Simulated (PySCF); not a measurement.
# CH5B2FOS: NMR shifts at several levels of theory, part 2 of 2

PySCF 2.14.0. Atoms count from 0.

## Step 9: Nuclear shieldings: KT2/pcSseg-2

Job settings and geometry (Å):

```
{"job": {"kind": "nmr", "xc": "KT2", "basis": "pcSseg-2", "pop": false}, "charge": 0, "multiplicity": 1}
B      2.916890     0.020510     0.384196
O      1.595283     0.202902     0.321952
B      0.269074     0.353061     0.276593
S     -0.774672    -1.102293     0.028331
C     -2.412518    -0.329876     0.143782
F     -2.746028    -0.024521     1.423824
H      3.557069     0.073683    -0.641319
H      3.423146    -0.189727     1.462824
H     -0.229608     1.447578     0.383506
H     -3.128296    -1.063579    -0.258703
H     -2.432209     0.586868    -0.464845
```

Level: GIAO KT2/pcSseg-2 NMR shielding, non-relativistic, gas phase.

The program printed:

```text
coarse grid: 10160 points
cycle   1  E = -671.2675561060  dE =  5.903e-01  |g| = 9.486e-01  |ddm| = 3.213e+00
cycle   2  E = -670.4567848484  dE =  8.108e-01  |g| = 2.208e+00  |ddm| = 1.580e+00
cycle   3  E = -671.4022630274  dE = -9.455e-01  |g| = 2.743e-01  |ddm| = 1.252e+00
cycle   4  E = -671.4155815018  dE = -1.332e-02  |g| = 1.481e-01  |ddm| = 2.625e-01
cycle   5  E = -671.4192576543  dE = -3.676e-03  |g| = 3.804e-02  |ddm| = 1.095e-01
cycle   6  E = -671.4195168225  dE = -2.592e-04  |g| = 1.158e-02  |ddm| = 3.834e-02
cycle   7  E = -671.4195462890  dE = -2.947e-05  |g| = 3.254e-03  |ddm| = 1.160e-02
cycle   8  E = -671.4195491087  dE = -2.820e-06  |g| = 1.361e-03  |ddm| = 4.972e-03
final grid: 95048 points
cycle   9  E = -671.4552494361  dE = -4.065e-04  |g| = 2.116e-02  |ddm| = 3.512e-01
cycle  10  E = -671.4550993343  dE =  1.501e-04  |g| = 3.658e-02  |ddm| = 2.798e-02
cycle  11  E = -671.4553085436  dE = -2.092e-04  |g| = 3.273e-03  |ddm| = 1.946e-02
cycle  12  E = -671.4553099264  dE = -1.383e-06  |g| = 1.061e-03  |ddm| = 2.916e-03
cycle  13  E = -671.4553102327  dE = -3.063e-07  |g| = 2.625e-04  |ddm| = 1.297e-03
cycle  14  E = -671.4553102503  dE = -1.761e-08  |g| = 1.064e-04  |ddm| = 3.919e-04
cycle  15  E = -671.4553102533  dE = -3.027e-09  |g| = 1.894e-05  |ddm| = 1.145e-04
cycle  16  E = -671.4553102534  dE = -7.969e-11  |g| = 6.358e-06  |ddm| = 2.210e-05
converged SCF energy = -671.4553102534

GIAO shielding tensors (ppm)
atom      isotropic    diamagn.    paramagn.     s11        s22        s33       span
  0 B       56.921     195.683    -138.762     10.458     58.642    101.663     91.204
  1 O       10.906     390.598    -379.693   -127.527     40.942    119.303    246.830
  2 B       58.327     201.365    -143.038     15.625     67.813     91.542     75.916
  3 S      425.421    1060.270    -634.849    303.349    442.732    530.183    226.834
  4 C       91.819     237.597    -145.778     41.895     83.895    149.666    107.771
  5 F      356.623     464.864    -108.241    298.181    317.053    454.634    156.453
  6 H       25.735      28.751      -3.016     25.007     25.659     26.539      1.532
  7 H       25.732      27.891      -2.159     24.973     25.661     26.562      1.590
  8 H       24.934      29.141      -4.206     22.509     23.351     28.943      6.434
  9 H       25.536      27.479      -1.943     20.202     26.512     29.893      9.691
 10 H       25.199      29.033      -3.834     19.505     26.675     29.417      9.911
```

It took 50 s on 1 thread of Arm Neoverse V1, shared host; peak memory 0.91 GiB.

This run: δ C4 90.5, B0 41.4, B2 40.0, O1 313.5, H8 6.24, H9 5.81 ppm (means over like atoms).

## Step 10: NMR shieldings: KT3/pcSseg-2

The job, as its differences from that of step 9:

```diff
@@ -1,2 +1,2 @@
-{"job": {"kind": "nmr", "xc": "KT2", "basis": "pcSseg-2", "pop": false}, "charge": 0, "multiplicity": 1}
+{"job": {"kind": "nmr", "xc": "KT3", "basis": "pcSseg-2", "pop": false}, "charge": 0, "multiplicity": 1}
 B      2.916890     0.020510     0.384196
```

With the program's defaults for keys left out, this is: GIAO KT3/pcSseg-2 NMR shielding, non-relativistic, gas phase.

The program printed:

```text
coarse grid: 10160 points
cycle   1  E = -670.6555859803  dE =  5.692e-01  |g| = 9.463e-01  |ddm| = 2.917e+00
cycle   2  E = -669.8716405163  dE =  7.839e-01  |g| = 2.174e+00  |ddm| = 1.620e+00
cycle   3  E = -670.7914439344  dE = -9.198e-01  |g| = 2.694e-01  |ddm| = 1.263e+00
cycle   4  E = -670.8044084714  dE = -1.296e-02  |g| = 1.438e-01  |ddm| = 2.558e-01
cycle   5  E = -670.8078427699  dE = -3.434e-03  |g| = 3.748e-02  |ddm| = 1.046e-01
cycle   6  E = -670.8081033813  dE = -2.606e-04  |g| = 1.099e-02  |ddm| = 3.821e-02
cycle   7  E = -670.8081305983  dE = -2.722e-05  |g| = 2.825e-03  |ddm| = 1.068e-02
cycle   8  E = -670.8081327870  dE = -2.189e-06  |g| = 1.216e-03  |ddm| = 4.376e-03
final grid: 95048 points
cycle   9  E = -670.8422548916  dE = -3.942e-04  |g| = 2.179e-02  |ddm| = 2.172e-01
cycle  10  E = -670.8420591081  dE =  1.958e-04  |g| = 4.041e-02  |ddm| = 3.148e-02
cycle  11  E = -670.8423227305  dE = -2.636e-04  |g| = 2.806e-03  |ddm| = 2.194e-02
cycle  12  E = -670.8423233905  dE = -6.600e-07  |g| = 2.090e-03  |ddm| = 3.149e-03
cycle  13  E = -670.8423242809  dE = -8.904e-07  |g| = 2.643e-04  |ddm| = 1.257e-03
cycle  14  E = -670.8423242959  dE = -1.502e-08  |g| = 8.860e-05  |ddm| = 3.909e-04
cycle  15  E = -670.8423242976  dE = -1.687e-09  |g| = 3.100e-05  |ddm| = 9.942e-05
cycle  16  E = -670.8423242978  dE = -2.487e-10  |g| = 6.894e-06  |ddm| = 3.926e-05
converged SCF energy = -670.8423242978

GIAO shielding tensors (ppm)
atom      isotropic    diamagn.    paramagn.     s11        s22        s33       span
  0 B       58.841     195.458    -136.617     15.298     59.439    101.786     86.488
  1 O       24.797     394.391    -369.593   -106.604     54.084    126.913    233.517
  2 B       59.246     201.403    -142.157     17.422     68.371     91.945     74.523
  3 S      435.362    1060.481    -625.119    311.424    462.519    532.142    220.717
  4 C       91.389     237.000    -145.611     41.980     84.133    148.054    106.075
  5 F      357.900     465.754    -107.854    301.887    322.558    449.256    147.369
  6 H       26.041      29.077      -3.036     25.312     25.897     26.915      1.602
  7 H       26.039      28.243      -2.205     25.281     25.907     26.928      1.647
  8 H       25.243      29.893      -4.650     22.886     23.649     29.195      6.309
  9 H       25.761      27.188      -1.427     20.442     26.735     30.105      9.663
 10 H       25.427      29.181      -3.754     19.790     26.867     29.623      9.833
```

It took 50 s on 1 thread of Arm Neoverse V1, shared host; peak memory 0.91 GiB.

Key values: δ C4 89.9, B0 39.8, B2 39.4, O1 299.0, H8 6.11, H9 5.76 ppm (means over like atoms).

## Step 11: Shielding tensors: B97-D/pcSseg-2

The job, as its differences from that of step 10:

```diff
@@ -1,2 +1,2 @@
-{"job": {"kind": "nmr", "xc": "KT3", "basis": "pcSseg-2", "pop": false}, "charge": 0, "multiplicity": 1}
+{"job": {"kind": "nmr", "xc": "B97-D", "basis": "pcSseg-2", "pop": false}, "charge": 0, "multiplicity": 1}
 B      2.916890     0.020510     0.384196
```

With the program's defaults for keys left out, this is: GIAO B97-D/pcSseg-2 NMR shielding, non-relativistic, gas phase.

The program printed:

```text
coarse grid: 10160 points
cycle   1  E = -663.9920085049  dE =  5.343e-01  |g| = 9.019e-01  |ddm| = 2.294e+00
cycle   2  E = -663.2721208730  dE =  7.199e-01  |g| = 2.098e+00  |ddm| = 1.421e+00
cycle   3  E = -664.1133327330  dE = -8.412e-01  |g| = 2.606e-01  |ddm| = 1.095e+00
cycle   4  E = -664.1254857769  dE = -1.215e-02  |g| = 1.409e-01  |ddm| = 2.371e-01
cycle   5  E = -664.1286448826  dE = -3.159e-03  |g| = 3.435e-02  |ddm| = 9.572e-02
cycle   6  E = -664.1288508724  dE = -2.060e-04  |g| = 1.184e-02  |ddm| = 3.369e-02
cycle   7  E = -664.1288793036  dE = -2.843e-05  |g| = 2.958e-03  |ddm| = 1.045e-02
cycle   8  E = -664.1288816192  dE = -2.316e-06  |g| = 1.249e-03  |ddm| = 4.280e-03
final grid: 95048 points
cycle   9  E = -664.1369749932  dE = -1.967e-04  |g| = 1.642e-02  |ddm| = 9.626e-02
cycle  10  E = -664.1368829775  dE =  9.202e-05  |g| = 2.883e-02  |ddm| = 2.474e-02
cycle  11  E = -664.1370109010  dE = -1.279e-04  |g| = 2.876e-03  |ddm| = 1.576e-02
cycle  12  E = -664.1370121566  dE = -1.256e-06  |g| = 8.872e-04  |ddm| = 2.622e-03
cycle  13  E = -664.1370123032  dE = -1.466e-07  |g| = 3.620e-04  |ddm| = 6.644e-04
cycle  14  E = -664.1370123293  dE = -2.611e-08  |g| = 6.379e-05  |ddm| = 2.534e-04
cycle  15  E = -664.1370123302  dE = -9.231e-10  |g| = 2.570e-05  |ddm| = 7.774e-05
converged SCF energy = -664.1370123302

GIAO shielding tensors (ppm)
atom      isotropic    diamagn.    paramagn.     s11        s22        s33       span
  0 B       55.556     194.760    -139.204     10.694     55.465    100.509     89.816
  1 O       23.689     405.239    -381.550   -110.719     53.047    128.740    239.459
  2 B       55.319     199.543    -144.224     12.042     64.460     89.455     77.413
  3 S      403.820    1059.555    -655.735    271.724    436.531    503.205    231.481
  4 C       86.918     237.306    -150.388     36.998     79.631    144.125    107.127
  5 F      363.423     465.848    -102.425    310.674    324.888    454.707    144.033
  6 H       26.007      29.505      -3.498     25.382     25.781     26.857      1.475
  7 H       26.004      28.876      -2.872     25.354     25.776     26.883      1.529
  8 H       25.245      30.461      -5.216     22.822     23.751     29.163      6.341
  9 H       25.791      27.411      -1.620     20.548     26.855     29.969      9.420
 10 H       25.443      29.159      -3.716     19.915     26.944     29.469      9.553
```

Wall time 48 s (1 thread of Arm Neoverse V1, shared host); peak memory 0.91 GiB.

In short: δ C4 92.1, B2 41.0, B0 40.8, O1 301.5, H8 6.15, H9 5.78 ppm (means over like atoms).

## Step 12: NMR shieldings: B3LYP/pcSseg-2

The job, as its differences from that of step 11:

```diff
@@ -1,2 +1,2 @@
-{"job": {"kind": "nmr", "xc": "B97-D", "basis": "pcSseg-2", "pop": false}, "charge": 0, "multiplicity": 1}
+{"job": {"kind": "nmr", "xc": "B3LYP", "basis": "pcSseg-2", "pop": false}, "charge": 0, "multiplicity": 1}
 B      2.916890     0.020510     0.384196
```

Method: GIAO B3LYP/pcSseg-2 NMR shielding, non-relativistic, gas phase.

The program printed:

```text
coarse grid: 10160 points
cycle   1  E = -664.2030563896  dE =  5.847e-01  |g| = 8.129e-01  |ddm| = 2.266e+00
cycle   2  E = -663.9105027616  dE =  2.926e-01  |g| = 1.506e+00  |ddm| = 1.036e+00
cycle   3  E = -664.3085405209  dE = -3.980e-01  |g| = 1.356e-01  |ddm| = 7.027e-01
cycle   4  E = -664.3113990432  dE = -2.859e-03  |g| = 8.045e-02  |ddm| = 1.192e-01
cycle   5  E = -664.3124222042  dE = -1.023e-03  |g| = 1.254e-02  |ddm| = 4.431e-02
cycle   6  E = -664.3124467010  dE = -2.450e-05  |g| = 5.450e-03  |ddm| = 1.202e-02
cycle   7  E = -664.3124521612  dE = -5.460e-06  |g| = 9.119e-04  |ddm| = 4.381e-03
final grid: 95048 points
cycle   8  E = -664.3204674239  dE = -9.913e-05  |g| = 4.730e-03  |ddm| = 6.984e-02
cycle   9  E = -664.3204632118  dE =  4.212e-06  |g| = 6.957e-03  |ddm| = 5.887e-03
cycle  10  E = -664.3204713781  dE = -8.166e-06  |g| = 5.768e-04  |ddm| = 3.332e-03
cycle  11  E = -664.3204714273  dE = -4.923e-08  |g| = 2.231e-04  |ddm| = 7.340e-04
cycle  12  E = -664.3204714366  dE = -9.275e-09  |g| = 7.338e-05  |ddm| = 2.023e-04
cycle  13  E = -664.3204714377  dE = -1.169e-09  |g| = 1.557e-05  |ddm| = 8.583e-05
cycle  14  E = -664.3204714378  dE = -5.298e-11  |g| = 2.798e-06  |ddm| = 1.706e-05
converged SCF energy = -664.3204714378

GIAO shielding tensors (ppm)
atom      isotropic    diamagn.    paramagn.     s11        s22        s33       span
  0 B       51.762     192.530    -140.768      2.326     52.141    100.818     98.492
  1 O       17.489     404.008    -386.518   -126.165     50.705    127.927    254.092
  2 B       51.190     197.138    -145.948      4.118     60.226     89.227     85.109
  3 S      391.824    1058.152    -666.329    247.571    428.385    499.515    251.943
  4 C       88.242     235.259    -147.017     39.674     79.889    145.163    105.489
  5 F      372.709     465.713     -93.004    318.781    337.063    462.284    143.503
  6 H       26.005      29.398      -3.393     25.342     25.766     26.908      1.566
  7 H       26.000      28.868      -2.868     25.314     25.750     26.938      1.624
  8 H       25.248      30.276      -5.028     22.826     23.692     29.228      6.402
  9 H       25.941      27.808      -1.867     20.710     26.900     30.212      9.502
 10 H       25.597      29.084      -3.487     20.108     26.996     29.687      9.579
```

It took 40 s on 1 thread of Arm Neoverse V1, shared host; peak memory 1.1 GiB.

This run: δ C4 91.0, B2 45.2, B0 44.6, O1 308.4, H8 6.14, H9 5.62 ppm (means over like atoms).

## Step 13: Side by side: NMR shifts

Shifts (ppm) of some atoms, chosen among heavy atoms and hydrogens apart, means over like atoms, with basis size and wall time:

| run | C4 | H8 | H6 | B0 | O1 | S3 | F5 | functions | time |
| --- | --- | --- | --- | --- | --- | --- | --- | --- | --- |
| HF/pcSseg-2 | 77.5 | 5.69 | 5.00 | 43.4 | 236.9 | 37 | -167.3 | 293 | 29 s |
| LDA/pcSseg-2 | 95.9 | 6.50 | 5.81 | 48.9 | 353.4 | 120 | -227.2 | 293 | 40 s |
| PBE/pcSseg-2 | 93.5 | 6.35 | 5.61 | 44.0 | 330.6 | 104 | -217.5 | 293 | 55 s |
| BLYP/pcSseg-2 | 94.6 | 6.25 | 5.49 | 43.2 | 326.7 | 121 | -214.0 | 293 | 58 s |
| BP86/pcSseg-2 | 93.3 | 6.32 | 5.58 | 43.3 | 324.6 | 104 | -217.8 | 293 | 48 s |
| OPBE/pcSseg-2 | 90.5 | 6.30 | 5.58 | 41.7 | 309.4 | 74 | -211.2 | 293 | 50 s |
| KT2/pcSseg-2 | 90.5 | 6.24 | 5.44 | 41.4 | 313.5 | 100 | -220.3 | 293 | 50 s |
| KT3/pcSseg-2 | 89.9 | 6.11 | 5.31 | 39.8 | 299.0 | 91 | -211.0 | 293 | 50 s |
| B97-D/pcSseg-2 | 92.1 | 6.15 | 5.39 | 40.8 | 301.5 | 100 | -209.2 | 293 | 48 s |
| B3LYP/pcSseg-2 | 91.0 | 6.14 | 5.39 | 44.6 | 308.4 | 100 | -203.0 | 293 | 40 s |

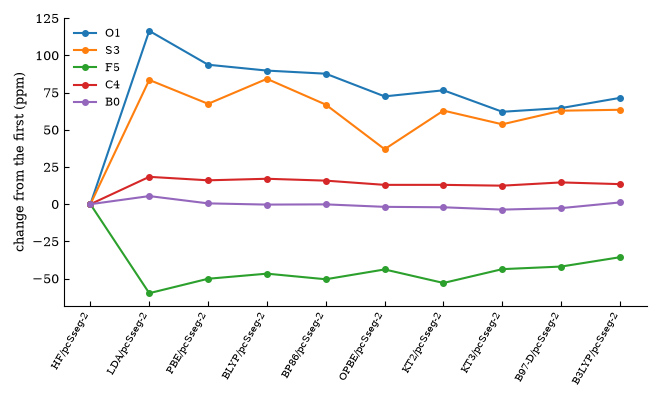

How five of the tabulated atoms move from run to run.

## Step 14: Outcome

What follows sums up all 2 parts.

| quantity | value |
| --- | --- |
| point group | C1 |
| rotational constants (main isotopes) | 8.56, 1.24, 1.14 GHz |
| ¹³C shifts against TMS (HF/pcSseg-2) | 77.5 ppm |
| ¹H shifts against TMS (HF/pcSseg-2, means over atoms taken as alike) | 5.69, 5.12, 5.00 ppm |
| ¹¹B shifts against BF3·OEt2 (HF/pcSseg-2) | 45.4, 43.4 ppm |
| ¹⁷O shifts against H2O (HF/pcSseg-2) | 236.9 ppm |
| ³³S shifts against CS2 (HF/pcSseg-2) | 37 ppm |
| ¹⁹F shifts against CFCl3 (HF/pcSseg-2) | -167.3 ppm |
| range of the shift of O1 | 236.9 to 353.4 ppm |

What this shows: Single values in the summary come from the first run of each kind that ended normally (HF/pcSseg-2), which need not be the best level. Over 8 steps the energy fell by 0.138 eV; of the close pairs, B0–H7 changed most, 1.161 to 1.210 Å. No frequency check was run at this level, so the end point may be a saddle. At HF/pcSseg-2: Shielding is most anisotropic at S3 (span 249 ppm, paramagnetic term -572 ppm). In ppm, O1 moves most: its shift spreads over 116.5 ppm, from 236.9 (HF/pcSseg-2) to 353.4 (LDA/pcSseg-2).
